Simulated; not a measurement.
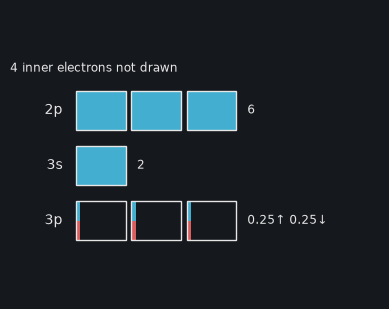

Fig. 1: The outer shells as the input fills them: a box for each of the 2l + 1 orbitals, shaded by the share of the shell that is filled, up spin in the upper half and down spin in the lower, with the electron count at the right.

**Atomic calculation for P (charge +2.5)**

System: P with charge +2.5 in the configuration [Ne] 3s2 3p0.5 (both spins equally filled).
Method: non-relativistic Kohn-Sham, PBE, spin-polarised, spherical densities, point nucleus (the in-house radial solver).

The input:
```
Z 15
configuration [Ne] 3s2 3p0.25 3p0.25
relativity non-relativistic
functional pbe,pbe
spin polarised
nucleus point
```

Energies in input and log are in hartree, lengths in bohr.

Hardware: 1 CPU thread, shared host.

Output:
```
1s      1   1.0000         -77.52428092
2s      1   1.0000          -7.48902659
2p      1   3.0000          -5.70815534
3s      1   1.0000          -1.45453599
3p      1   0.2500          -1.09195728
1s      2   1.0000         -77.52428092
2s      2   1.0000          -7.48902659
2p      2   3.0000          -5.70815534
3s      2   1.0000          -1.45453599
3p      2   0.2500          -1.09195728
Etot -339.4891450074904
Ekin 339.07448942268053
Encl -794.6227243757583
Eh 138.2013081976639
Exc -22.142218252076546
err 3.14712215509528e-10
it 14
```

Orbitals:

```tsv
orbital	occupation	energy (eV)	⟨r⟩ (bohr)	outer maximum (bohr)
1s up	1	−2109.5	0.1040	0.0680
1s down	1	−2109.5	0.1040	0.0680
2s down	1	−203.787	0.5207	0.420
2s up	1	−203.787	0.5207	0.420
2p down	3	−155.327	0.4842	0.354
2p up	3	−155.327	0.4842	0.354
3s up	1	−39.580	1.711	1.50
3s down	1	−39.580	1.711	1.50
3p down	0.25	−29.714	1.904	1.64
3p up	0.25	−29.714	1.904	1.64
```

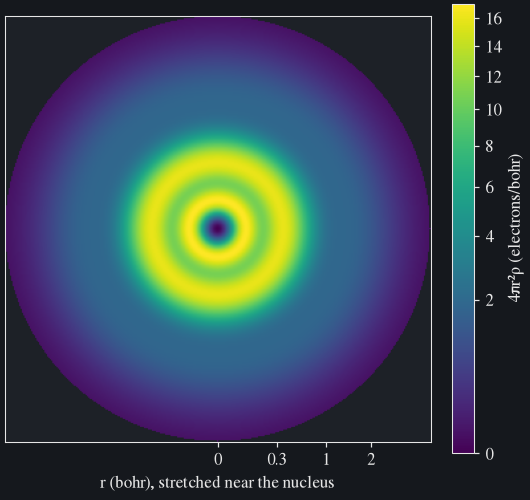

Fig. 2: The radial density 4πr²ρ as a disc about the nucleus, with the radius drawn as r to the power 0.5. There are 2 maxima, at r = 0.0703 and 0.371 bohr, parted by a minimum at 0.179 bohr, inside which lie 2.2 electrons. The configuration has 3 principal shells, so not every shell has a maximum of its own.

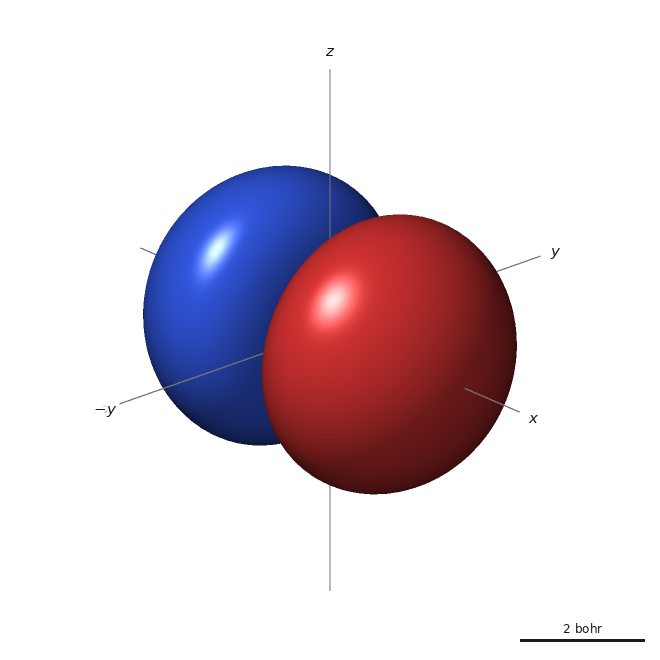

Fig. 3: The 3p(x) orbital. The surface of constant |ψ| that holds about 90 % of the electron is drawn, red where ψ is positive and blue where it is negative. The radial function comes from the spherical calculation and is multiplied by a real spherical harmonic; the overall sign is chosen so that the largest lobe of P(r) is positive. It has the nodal plane yz and 1 radial node, at r = 0.632 bohr; the inner lobes are mostly hidden by the outer ones. The outermost maximum of P² lies at 1.64 bohr, ⟨r⟩ = 1.90 bohr, 90 % of the charge lies within 2.88 bohr, and the eigenvalue is −29.7 eV, with 0.5 electrons in the shell.

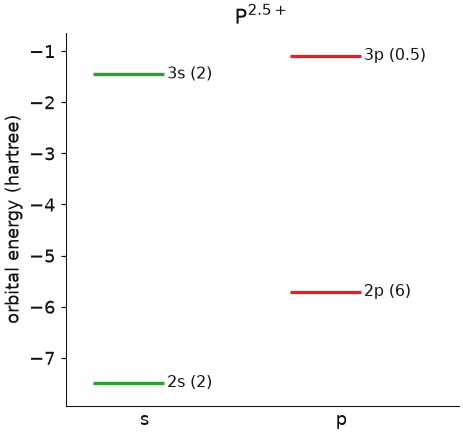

Fig. 4: The outer levels are drawn by angular momentum (occupations in brackets). The highest occupied level is 3p at −1.09 hartree. From the top down the occupied levels run 3p (−1.09 hartree), 3s (−1.45 hartree), 2p (−5.71 hartree), 2s (−7.49 hartree).

Summary:

- outcome: converged
- total energy: −339.489145 hartree
- kinetic energy: 339.074489 hartree
- electron–nucleus energy: −794.622724 hartree
- Hartree energy: 138.201308 hartree
- exchange–correlation energy: −22.142218 hartree
- radius at density 0.001 e/bohr³: 3.28 bohr
- SCF iterations: 14

Cost: the run behind this took 0.15 s (wall time) on one thread (processor not recorded).
